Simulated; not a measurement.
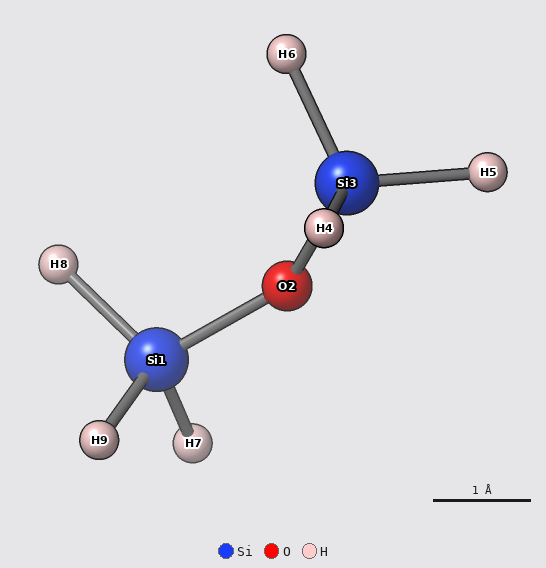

The structure as given in the input (ball-and-stick view, seen at a tilt; atoms are numbered from 1 in the order of the input). Bond lengths as drawn: H–Si 1.49 Å and O–Si 1.65 Å.

## Molecular dynamics of Si2H6O (part 1 of 4)

The run: molecular dynamics of Si2H6O. Method and program: RKS PBE0/6-31G*.

It belongs to a series of runs on one base structure; here: dynamics from the start. Figures and captions count atoms from 1; the log counts them from 0 in places.

Input file
```yaml
crystal:
  periodic: [false, false, false]
  atoms:
    - { symbol: Si, position_ang: [0.018212, 0.010845, -0.08552] }
    - { symbol: O, position_ang: [-0.242959, -0.320122, 1.508431] }
    - { symbol: Si, position_ang: [-1.368291, -0.466812, 2.704248] }
    - { symbol: H, position_ang: [-2.36521, -1.521641, 2.36405] }
    - { symbol: H, position_ang: [-0.669667, -0.838339, 3.96179] }
    - { symbol: H, position_ang: [-2.092794, 0.819883, 2.907025] }
    - { symbol: H, position_ang: [1.477964, -0.073883, -0.347908] }
    - { symbol: H, position_ang: [-0.463452, 1.379731, -0.426306] }
    - { symbol: H, position_ang: [-0.695404, -0.970361, -0.951409] }
basis:
  gaussian: { orbitals: "6-31G*" }
hamiltonian:
  xc: pbe0
md:
  timestep: 1.0
  n_steps: 500
  ensemble: nvt_langevin
  temperature: 1500.0
  initial_velocities: maxwell_boltzmann
  seed: 252064
  friction: 0.05
```

Launched with:
```bash
dft run input.yaml --threads 2 --pin off --max-ram 3072MiB --backend cpu --events-out ev --progress --plain --runs-dir out
```

Log
```
Engine: dft, x86_64-unknown-linux-gnu
Functional definition: PBE0
  parameter a = 0.25
  parameter kappa = 0.804
  parameter beta = 0.06672455060314922
  exchange = (1 - a)*pbe_x(kappa = kappa, mu = beta*pi^2/3) + a*exact_x
  correlation = pbe_c(beta = beta)
688 factors; integrals over basis functions are off by at most 7.5e-4 eV
mean field evaluation 1: about -17887.8810 eV, gradient 4.6e1 eV
mean field evaluation 2: about -17879.5882 eV, gradient 8.1e1 eV
mean field evaluation 4: about -17891.4534 eV, gradient 4.4e-1 eV
mean field evaluation 8: about -17891.4707 eV, gradient 1.3e-2 eV
mean field -17891.47073471 eV, -657.4994222263 hartree, gradient 5.1e-6 eV, S^2 0.000000; 0 other end points of the search recorded, 0 dependent functions left out
the calculation of the forces begins
reference -17891.47076370 eV, -657.4994232915 hartree; 21, 21 occupied and 44, 44 virtual orbitals, 688 factors
md step     0: t =     0.00 fs  T =  1333.3 K  F+E_penalty+E_count = -17891.47073471 eV  E_kin = 1.551120 eV  (23 SCF iters)
these checks for a lower state are left out or cut short: starts, cluster_reference, orbital_swaps, neighbouring_geometries, increment
688 factors; integrals over basis functions are off by at most 7.8e-4 eV
mean field evaluation 16: about -17891.3898 eV, gradient 1.7e-2 eV
mean field -17891.40669032 eV, -657.4970686383 hartree, gradient 6.8e-5 eV, S^2 0.000000; 0 other end points of the search recorded, 0 dependent functions left out
the calculation of the forces begins
reference -17891.40671934 eV, -657.4970697047 hartree; 21, 21 occupied and 44, 44 virtual orbitals, 688 factors
md step     1: t =     1.00 fs  T =  1004.0 K  F+E_penalty+E_count = -17891.40669032 eV  E_kin = 1.167996 eV  (22 SCF iters)
[... from here on the SCF iterations and repeated set-up lines of each step are left out, up to the last step ...]
md step     2: t =     2.00 fs  T =  1047.3 K  F+E_penalty+E_count = -17891.24940065 eV  E_kin = 1.218380 eV  (23 SCF iters)
md step     3: t =     3.00 fs  T =  1227.6 K  F+E_penalty+E_count = -17891.05108325 eV  E_kin = 1.428073 eV  (24 SCF iters)
md step     4: t =     4.00 fs  T =   972.7 K  F+E_penalty+E_count = -17890.85389287 eV  E_kin = 1.131587 eV  (23 SCF iters)
md step     5: t =     5.00 fs  T =   919.5 K  F+E_penalty+E_count = -17890.69611684 eV  E_kin = 1.069666 eV  (23 SCF iters)
md step     6: t =     6.00 fs  T =   938.2 K  F+E_penalty+E_count = -17890.59086389 eV  E_kin = 1.091480 eV  (24 SCF iters)
md step     7: t =     7.00 fs  T =   952.6 K  F+E_penalty+E_count = -17890.49038931 eV  E_kin = 1.108209 eV  (24 SCF iters)
md step     8: t =     8.00 fs  T =   857.0 K  F+E_penalty+E_count = -17890.36757436 eV  E_kin = 0.997011 eV  (24 SCF iters)
md step     9: t =     9.00 fs  T =   727.2 K  F+E_penalty+E_count = -17890.23542381 eV  E_kin = 0.846018 eV  (24 SCF iters)
md step    10: t =    10.00 fs  T =   882.1 K  F+E_penalty+E_count = -17890.15136632 eV  E_kin = 1.026202 eV  (24 SCF iters)
md step    11: t =    11.00 fs  T =   851.1 K  F+E_penalty+E_count = -17890.12688645 eV  E_kin = 0.990145 eV  (23 SCF iters)
md step    12: t =    12.00 fs  T =   754.5 K  F+E_penalty+E_count = -17890.13490354 eV  E_kin = 0.877744 eV  (23 SCF iters)
md step    13: t =    13.00 fs  T =   779.1 K  F+E_penalty+E_count = -17890.15493430 eV  E_kin = 0.906361 eV  (23 SCF iters)
md step    14: t =    14.00 fs  T =   894.8 K  F+E_penalty+E_count = -17890.15860752 eV  E_kin = 1.040947 eV  (24 SCF iters)
md step    15: t =    15.00 fs  T =  1190.4 K  F+E_penalty+E_count = -17890.12070348 eV  E_kin = 1.384890 eV  (24 SCF iters)
md step    16: t =    16.00 fs  T =   885.1 K  F+E_penalty+E_count = -17890.04520409 eV  E_kin = 1.029711 eV  (24 SCF iters)
md step    17: t =    17.00 fs  T =   816.8 K  F+E_penalty+E_count = -17889.97823901 eV  E_kin = 0.950180 eV  (24 SCF iters)
md step    18: t =    18.00 fs  T =   858.7 K  F+E_penalty+E_count = -17889.99190848 eV  E_kin = 0.998962 eV  (23 SCF iters)
md step    19: t =    19.00 fs  T =  1290.3 K  F+E_penalty+E_count = -17890.14082986 eV  E_kin = 1.501026 eV  (24 SCF iters)
md step    20: t =    20.00 fs  T =  1190.0 K  F+E_penalty+E_count = -17890.29460262 eV  E_kin = 1.384432 eV  (24 SCF iters)
md step    21: t =    21.00 fs  T =  1387.8 K  F+E_penalty+E_count = -17890.38110004 eV  E_kin = 1.614515 eV  (24 SCF iters)
md step    22: t =    22.00 fs  T =  1489.0 K  F+E_penalty+E_count = -17890.48243867 eV  E_kin = 1.732239 eV  (24 SCF iters)
md step    23: t =    23.00 fs  T =  1526.3 K  F+E_penalty+E_count = -17890.58951772 eV  E_kin = 1.775580 eV  (24 SCF iters)
md step    24: t =    24.00 fs  T =  1334.4 K  F+E_penalty+E_count = -17890.66722963 eV  E_kin = 1.552380 eV  (24 SCF iters)
md step    25: t =    25.00 fs  T =  1159.7 K  F+E_penalty+E_count = -17890.69643716 eV  E_kin = 1.349105 eV  (23 SCF iters)
md step    26: t =    26.00 fs  T =  1179.3 K  F+E_penalty+E_count = -17890.64284843 eV  E_kin = 1.371962 eV  (22 SCF iters)
md step    27: t =    27.00 fs  T =   795.8 K  F+E_penalty+E_count = -17890.59865197 eV  E_kin = 0.925737 eV  (23 SCF iters)
md step    28: t =    28.00 fs  T =   893.8 K  F+E_penalty+E_count = -17890.65140735 eV  E_kin = 1.039803 eV  (24 SCF iters)
md step    29: t =    29.00 fs  T =   961.1 K  F+E_penalty+E_count = -17890.72590919 eV  E_kin = 1.118069 eV  (23 SCF iters)
md step    30: t =    30.00 fs  T =  1034.0 K  F+E_penalty+E_count = -17890.79753055 eV  E_kin = 1.202900 eV  (24 SCF iters)
md step    31: t =    31.00 fs  T =  1141.7 K  F+E_penalty+E_count = -17890.78514713 eV  E_kin = 1.328219 eV  (23 SCF iters)
md step    32: t =    32.00 fs  T =   863.4 K  F+E_penalty+E_count = -17890.73784517 eV  E_kin = 1.004417 eV  (23 SCF iters)
md step    33: t =    33.00 fs  T =   815.3 K  F+E_penalty+E_count = -17890.72075951 eV  E_kin = 0.948515 eV  (23 SCF iters)
md step    34: t =    34.00 fs  T =   879.4 K  F+E_penalty+E_count = -17890.69979228 eV  E_kin = 1.023080 eV  (23 SCF iters)
md step    35: t =    35.00 fs  T =   841.4 K  F+E_penalty+E_count = -17890.66066091 eV  E_kin = 0.978839 eV  (23 SCF iters)
md step    36: t =    36.00 fs  T =   995.9 K  F+E_penalty+E_count = -17890.59727139 eV  E_kin = 1.158610 eV  (23 SCF iters)
md step    37: t =    37.00 fs  T =   986.5 K  F+E_penalty+E_count = -17890.50299038 eV  E_kin = 1.147589 eV  (23 SCF iters)
md step    38: t =    38.00 fs  T =   783.0 K  F+E_penalty+E_count = -17890.48316797 eV  E_kin = 0.910878 eV  (23 SCF iters)
md step    39: t =    39.00 fs  T =  1025.2 K  F+E_penalty+E_count = -17890.58804028 eV  E_kin = 1.192665 eV  (23 SCF iters)
md step    40: t =    40.00 fs  T =   888.0 K  F+E_penalty+E_count = -17890.70491853 eV  E_kin = 1.033070 eV  (24 SCF iters)
md step    41: t =    41.00 fs  T =   852.7 K  F+E_penalty+E_count = -17890.73218660 eV  E_kin = 0.991947 eV  (22 SCF iters)
md step    42: t =    42.00 fs  T =   751.7 K  F+E_penalty+E_count = -17890.68690876 eV  E_kin = 0.874428 eV  (23 SCF iters)
md step    43: t =    43.00 fs  T =   571.1 K  F+E_penalty+E_count = -17890.67353988 eV  E_kin = 0.664348 eV  (23 SCF iters)
md step    44: t =    44.00 fs  T =   921.3 K  F+E_penalty+E_count = -17890.68530383 eV  E_kin = 1.071823 eV  (24 SCF iters)
md step    45: t =    45.00 fs  T =   914.1 K  F+E_penalty+E_count = -17890.66503538 eV  E_kin = 1.063451 eV  (23 SCF iters)
md step    46: t =    46.00 fs  T =  1026.2 K  F+E_penalty+E_count = -17890.58680845 eV  E_kin = 1.193762 eV  (24 SCF iters)
md step    47: t =    47.00 fs  T =   797.8 K  F+E_penalty+E_count = -17890.51420757 eV  E_kin = 0.928089 eV  (24 SCF iters)
md step    48: t =    48.00 fs  T =   996.1 K  F+E_penalty+E_count = -17890.51273669 eV  E_kin = 1.158801 eV  (24 SCF iters)
md step    49: t =    49.00 fs  T =  1018.5 K  F+E_penalty+E_count = -17890.57039362 eV  E_kin = 1.184823 eV  (24 SCF iters)
md step    50: t =    50.00 fs  T =   974.3 K  F+E_penalty+E_count = -17890.68804681 eV  E_kin = 1.133445 eV  (24 SCF iters)
md step    51: t =    51.00 fs  T =  1025.0 K  F+E_penalty+E_count = -17890.82074552 eV  E_kin = 1.192436 eV  (24 SCF iters)
md step    52: t =    52.00 fs  T =  1091.9 K  F+E_penalty+E_count = -17890.92205103 eV  E_kin = 1.270216 eV  (24 SCF iters)
md step    53: t =    53.00 fs  T =  1006.2 K  F+E_penalty+E_count = -17890.93186771 eV  E_kin = 1.170550 eV  (23 SCF iters)
md step    54: t =    54.00 fs  T =   975.9 K  F+E_penalty+E_count = -17890.83261789 eV  E_kin = 1.135348 eV  (24 SCF iters)
md step    55: t =    55.00 fs  T =  1260.1 K  F+E_penalty+E_count = -17890.68454594 eV  E_kin = 1.465935 eV  (24 SCF iters)
md step    56: t =    56.00 fs  T =  1075.0 K  F+E_penalty+E_count = -17890.52605633 eV  E_kin = 1.250625 eV  (24 SCF iters)
md step    57: t =    57.00 fs  T =   985.4 K  F+E_penalty+E_count = -17890.46831912 eV  E_kin = 1.146392 eV  (23 SCF iters)
md step    58: t =    58.00 fs  T =  1015.8 K  F+E_penalty+E_count = -17890.53299153 eV  E_kin = 1.181753 eV  (23 SCF iters)
md step    59: t =    59.00 fs  T =  1110.9 K  F+E_penalty+E_count = -17890.57078004 eV  E_kin = 1.292340 eV  (23 SCF iters)
md step    60: t =    60.00 fs  T =  1351.4 K  F+E_penalty+E_count = -17890.50667639 eV  E_kin = 1.572105 eV  (23 SCF iters)
md step    61: t =    61.00 fs  T =  1113.0 K  F+E_penalty+E_count = -17890.32068182 eV  E_kin = 1.294845 eV  (24 SCF iters)
md step    62: t =    62.00 fs  T =   820.7 K  F+E_penalty+E_count = -17890.18559111 eV  E_kin = 0.954723 eV  (24 SCF iters)
md step    63: t =    63.00 fs  T =   954.5 K  F+E_penalty+E_count = -17890.19724932 eV  E_kin = 1.110411 eV  (23 SCF iters)
md step    64: t =    64.00 fs  T =  1082.0 K  F+E_penalty+E_count = -17890.25994436 eV  E_kin = 1.258738 eV  (23 SCF iters)
md step    65: t =    65.00 fs  T =  1496.3 K  F+E_penalty+E_count = -17890.34385749 eV  E_kin = 1.740705 eV  (23 SCF iters)
md step    66: t =    66.00 fs  T =  1697.6 K  F+E_penalty+E_count = -17890.42284280 eV  E_kin = 1.974828 eV  (23 SCF iters)
md step    67: t =    67.00 fs  T =  1601.6 K  F+E_penalty+E_count = -17890.40648986 eV  E_kin = 1.863153 eV  (23 SCF iters)
md step    68: t =    68.00 fs  T =  1409.5 K  F+E_penalty+E_count = -17890.21389292 eV  E_kin = 1.639768 eV  (22 SCF iters)
md step    69: t =    69.00 fs  T =  1365.7 K  F+E_penalty+E_count = -17889.95425411 eV  E_kin = 1.588790 eV  (23 SCF iters)
md step    70: t =    70.00 fs  T =  1592.3 K  F+E_penalty+E_count = -17889.72686006 eV  E_kin = 1.852427 eV  (22 SCF iters)
md step    71: t =    71.00 fs  T =  1147.4 K  F+E_penalty+E_count = -17889.59375630 eV  E_kin = 1.334785 eV  (23 SCF iters)
md step    72: t =    72.00 fs  T =  1132.0 K  F+E_penalty+E_count = -17889.62138832 eV  E_kin = 1.316855 eV  (22 SCF iters)
md step    73: t =    73.00 fs  T =  1220.0 K  F+E_penalty+E_count = -17889.77970202 eV  E_kin = 1.419218 eV  (23 SCF iters)
md step    74: t =    74.00 fs  T =  1328.0 K  F+E_penalty+E_count = -17889.97560529 eV  E_kin = 1.544869 eV  (23 SCF iters)
md step    75: t =    75.00 fs  T =  1265.2 K  F+E_penalty+E_count = -17890.12694860 eV  E_kin = 1.471803 eV  (23 SCF iters)
md step    76: t =    76.00 fs  T =  1156.8 K  F+E_penalty+E_count = -17890.20960059 eV  E_kin = 1.345735 eV  (23 SCF iters)
md step    77: t =    77.00 fs  T =  1112.5 K  F+E_penalty+E_count = -17890.18734881 eV  E_kin = 1.294226 eV  (24 SCF iters)
md step    78: t =    78.00 fs  T =  1161.5 K  F+E_penalty+E_count = -17890.14031143 eV  E_kin = 1.351226 eV  (23 SCF iters)
md step    79: t =    79.00 fs  T =  1117.9 K  F+E_penalty+E_count = -17890.14577759 eV  E_kin = 1.300508 eV  (23 SCF iters)
md step    80: t =    80.00 fs  T =  1351.0 K  F+E_penalty+E_count = -17890.22520948 eV  E_kin = 1.571675 eV  (24 SCF iters)
md step    81: t =    81.00 fs  T =  1344.8 K  F+E_penalty+E_count = -17890.42396134 eV  E_kin = 1.564432 eV  (23 SCF iters)
md step    82: t =    82.00 fs  T =  1450.1 K  F+E_penalty+E_count = -17890.64341009 eV  E_kin = 1.686961 eV  (23 SCF iters)
md step    83: t =    83.00 fs  T =  1658.1 K  F+E_penalty+E_count = -17890.74411140 eV  E_kin = 1.928954 eV  (23 SCF iters)
md step    84: t =    84.00 fs  T =  1538.4 K  F+E_penalty+E_count = -17890.74711665 eV  E_kin = 1.789635 eV  (23 SCF iters)
md step    85: t =    85.00 fs  T =  1440.4 K  F+E_penalty+E_count = -17890.68392319 eV  E_kin = 1.675722 eV  (23 SCF iters)
md step    86: t =    86.00 fs  T =  1448.0 K  F+E_penalty+E_count = -17890.55560807 eV  E_kin = 1.684472 eV  (23 SCF iters)
md step    87: t =    87.00 fs  T =  1325.6 K  F+E_penalty+E_count = -17890.45206645 eV  E_kin = 1.542076 eV  (23 SCF iters)
md step    88: t =    88.00 fs  T =  1286.2 K  F+E_penalty+E_count = -17890.47332523 eV  E_kin = 1.496241 eV  (24 SCF iters)
md step    89: t =    89.00 fs  T =  1665.4 K  F+E_penalty+E_count = -17890.63673067 eV  E_kin = 1.937449 eV  (23 SCF iters)
md step    90: t =    90.00 fs  T =  1823.4 K  F+E_penalty+E_count = -17890.71870023 eV  E_kin = 2.121218 eV  (23 SCF iters)
md step    91: t =    91.00 fs  T =  1703.2 K  F+E_penalty+E_count = -17890.60971715 eV  E_kin = 1.981417 eV  (23 SCF iters)
md step    92: t =    92.00 fs  T =  1424.2 K  F+E_penalty+E_count = -17890.40911079 eV  E_kin = 1.656833 eV  (23 SCF iters)
md step    93: t =    93.00 fs  T =  1263.5 K  F+E_penalty+E_count = -17890.23576473 eV  E_kin = 1.469885 eV  (23 SCF iters)
md step    94: t =    94.00 fs  T =  1200.8 K  F+E_penalty+E_count = -17890.19391304 eV  E_kin = 1.396979 eV  (24 SCF iters)
md step    95: t =    95.00 fs  T =  1597.0 K  F+E_penalty+E_count = -17890.30474258 eV  E_kin = 1.857858 eV  (24 SCF iters)
md step    96: t =    96.00 fs  T =  1414.9 K  F+E_penalty+E_count = -17890.49556092 eV  E_kin = 1.645979 eV  (23 SCF iters)
md step    97: t =    97.00 fs  T =  1531.3 K  F+E_penalty+E_count = -17890.69594733 eV  E_kin = 1.781384 eV  (23 SCF iters)
md step    98: t =    98.00 fs  T =  1360.9 K  F+E_penalty+E_count = -17890.83933066 eV  E_kin = 1.583138 eV  (23 SCF iters)
md step    99: t =    99.00 fs  T =  1539.9 K  F+E_penalty+E_count = -17890.90619438 eV  E_kin = 1.791421 eV  (23 SCF iters)
md step   100: t =   100.00 fs  T =  1563.8 K  F+E_penalty+E_count = -17890.87817355 eV  E_kin = 1.819250 eV  (22 SCF iters)
md step   101: t =   101.00 fs  T =  1288.6 K  F+E_penalty+E_count = -17890.76557950 eV  E_kin = 1.499067 eV  (23 SCF iters)
md step   102: t =   102.00 fs  T =  1351.7 K  F+E_penalty+E_count = -17890.66344952 eV  E_kin = 1.572486 eV  (23 SCF iters)
md step   103: t =   103.00 fs  T =  1525.4 K  F+E_penalty+E_count = -17890.72910990 eV  E_kin = 1.774522 eV  (23 SCF iters)
md step   104: t =   104.00 fs  T =  1697.1 K  F+E_penalty+E_count = -17890.96058057 eV  E_kin = 1.974322 eV  (23 SCF iters)
md step   105: t =   105.00 fs  T =  1668.9 K  F+E_penalty+E_count = -17891.09574344 eV  E_kin = 1.941542 eV  (23 SCF iters)
md step   106: t =   106.00 fs  T =  1789.0 K  F+E_penalty+E_count = -17891.07095605 eV  E_kin = 2.081256 eV  (23 SCF iters)
md step   107: t =   107.00 fs  T =  1693.6 K  F+E_penalty+E_count = -17890.93983619 eV  E_kin = 1.970285 eV  (23 SCF iters)
md step   108: t =   108.00 fs  T =  1625.0 K  F+E_penalty+E_count = -17890.77261428 eV  E_kin = 1.890421 eV  (23 SCF iters)
md step   109: t =   109.00 fs  T =  1239.7 K  F+E_penalty+E_count = -17890.60857246 eV  E_kin = 1.442244 eV  (23 SCF iters)
md step   110: t =   110.00 fs  T =  1342.5 K  F+E_penalty+E_count = -17890.47587968 eV  E_kin = 1.561828 eV  (23 SCF iters)
md step   111: t =   111.00 fs  T =  1216.2 K  F+E_penalty+E_count = -17890.37961765 eV  E_kin = 1.414879 eV  (23 SCF iters)
md step   112: t =   112.00 fs  T =  1155.7 K  F+E_penalty+E_count = -17890.33157367 eV  E_kin = 1.344494 eV  (23 SCF iters)
md step   113: t =   113.00 fs  T =  1118.8 K  F+E_penalty+E_count = -17890.36426308 eV  E_kin = 1.301519 eV  (23 SCF iters)
md step   114: t =   114.00 fs  T =  1012.8 K  F+E_penalty+E_count = -17890.46837264 eV  E_kin = 1.178284 eV  (23 SCF iters)
md step   115: t =   115.00 fs  T =   942.5 K  F+E_penalty+E_count = -17890.61288370 eV  E_kin = 1.096392 eV  (23 SCF iters)
md step   116: t =   116.00 fs  T =  1092.3 K  F+E_penalty+E_count = -17890.75241570 eV  E_kin = 1.270711 eV  (23 SCF iters)
md step   117: t =   117.00 fs  T =  1096.6 K  F+E_penalty+E_count = -17890.76271675 eV  E_kin = 1.275674 eV  (23 SCF iters)
md step   118: t =   118.00 fs  T =   809.8 K  F+E_penalty+E_count = -17890.65864988 eV  E_kin = 0.942129 eV  (23 SCF iters)
md step   119: t =   119.00 fs  T =   987.9 K  F+E_penalty+E_count = -17890.63904399 eV  E_kin = 1.149271 eV  (23 SCF iters)
md step   120: t =   120.00 fs  T =  1282.9 K  F+E_penalty+E_count = -17890.75937789 eV  E_kin = 1.492443 eV  (23 SCF iters)
md step   121: t =   121.00 fs  T =  1136.2 K  F+E_penalty+E_count = -17890.87309886 eV  E_kin = 1.321820 eV  (23 SCF iters)
md step   122: t =   122.00 fs  T =  1289.8 K  F+E_penalty+E_count = -17890.92115930 eV  E_kin = 1.500449 eV  (24 SCF iters)
md step   123: t =   123.00 fs  T =  1327.3 K  F+E_penalty+E_count = -17890.83246180 eV  E_kin = 1.544091 eV  (23 SCF iters)
md step   124: t =   124.00 fs  T =  1204.1 K  F+E_penalty+E_count = -17890.65727964 eV  E_kin = 1.400726 eV  (23 SCF iters)
md step   125: t =   125.00 fs  T =  1150.0 K  F+E_penalty+E_count = -17890.54483290 eV  E_kin = 1.337890 eV  (23 SCF iters)
md step   126: t =   126.00 fs  T =  1184.8 K  F+E_penalty+E_count = -17890.52175369 eV  E_kin = 1.378357 eV  (24 SCF iters)
md step   127: t =   127.00 fs  T =  1290.9 K  F+E_penalty+E_count = -17890.54662347 eV  E_kin = 1.501700 eV  (23 SCF iters)
md step   128: t =   128.00 fs  T =  1325.7 K  F+E_penalty+E_count = -17890.57834085 eV  E_kin = 1.542230 eV  (23 SCF iters)
md step   129: t =   129.00 fs  T =  1126.1 K  F+E_penalty+E_count = -17890.61012857 eV  E_kin = 1.310076 eV  (23 SCF iters)
md step   130: t =   130.00 fs  T =  1128.3 K  F+E_penalty+E_count = -17890.63469896 eV  E_kin = 1.312543 eV  (24 SCF iters)
md step   131: t =   131.00 fs  T =   945.1 K  F+E_penalty+E_count = -17890.60692344 eV  E_kin = 1.099502 eV  (23 SCF iters)
md step   132: t =   132.00 fs  T =   944.6 K  F+E_penalty+E_count = -17890.50695512 eV  E_kin = 1.098939 eV  (24 SCF iters)
md step   133: t =   133.00 fs  T =   898.8 K  F+E_penalty+E_count = -17890.36415251 eV  E_kin = 1.045561 eV  (23 SCF iters)
md step   134: t =   134.00 fs  T =   894.8 K  F+E_penalty+E_count = -17890.19253322 eV  E_kin = 1.040905 eV  (23 SCF iters)
md step   135: t =   135.00 fs  T =   722.7 K  F+E_penalty+E_count = -17890.03508354 eV  E_kin = 0.840755 eV  (23 SCF iters)
md step   136: t =   136.00 fs  T =   950.9 K  F+E_penalty+E_count = -17889.97641073 eV  E_kin = 1.106244 eV  (24 SCF iters)
md step   137: t =   137.00 fs  T =   876.4 K  F+E_penalty+E_count = -17889.97165542 eV  E_kin = 1.019569 eV  (24 SCF iters)
md step   138: t =   138.00 fs  T =   875.9 K  F+E_penalty+E_count = -17889.97892119 eV  E_kin = 1.018998 eV  (25 SCF iters)
md step   139: t =   139.00 fs  T =   801.0 K  F+E_penalty+E_count = -17889.92640852 eV  E_kin = 0.931808 eV  (24 SCF iters)
md step   140: t =   140.00 fs  T =   930.1 K  F+E_penalty+E_count = -17889.85953114 eV  E_kin = 1.081990 eV  (24 SCF iters)
md step   141: t =   141.00 fs  T =  1013.4 K  F+E_penalty+E_count = -17889.87062721 eV  E_kin = 1.178953 eV  (24 SCF iters)
md step   142: t =   142.00 fs  T =  1254.6 K  F+E_penalty+E_count = -17890.01983363 eV  E_kin = 1.459561 eV  (23 SCF iters)
md step   143: t =   143.00 fs  T =  1468.4 K  F+E_penalty+E_count = -17890.24977598 eV  E_kin = 1.708243 eV  (24 SCF iters)
md step   144: t =   144.00 fs  T =  1544.2 K  F+E_penalty+E_count = -17890.42317062 eV  E_kin = 1.796425 eV  (23 SCF iters)
md step   145: t =   145.00 fs  T =  1544.6 K  F+E_penalty+E_count = -17890.47079286 eV  E_kin = 1.796863 eV  (22 SCF iters)
md step   146: t =   146.00 fs  T =  1429.2 K  F+E_penalty+E_count = -17890.45064217 eV  E_kin = 1.662703 eV  (23 SCF iters)
md step   147: t =   147.00 fs  T =  1521.1 K  F+E_penalty+E_count = -17890.45839358 eV  E_kin = 1.769613 eV  (23 SCF iters)
md step   148: t =   148.00 fs  T =  1638.3 K  F+E_penalty+E_count = -17890.58798659 eV  E_kin = 1.905915 eV  (23 SCF iters)
```

The PBE0/6-31G* dynamics run behind this (9 atoms in its input) took 3.9 min on 2 threads of AMD EPYC 9R45 (Zen 5), with a peak memory of 0.14 GiB. The host was shared, and the program was a development build.
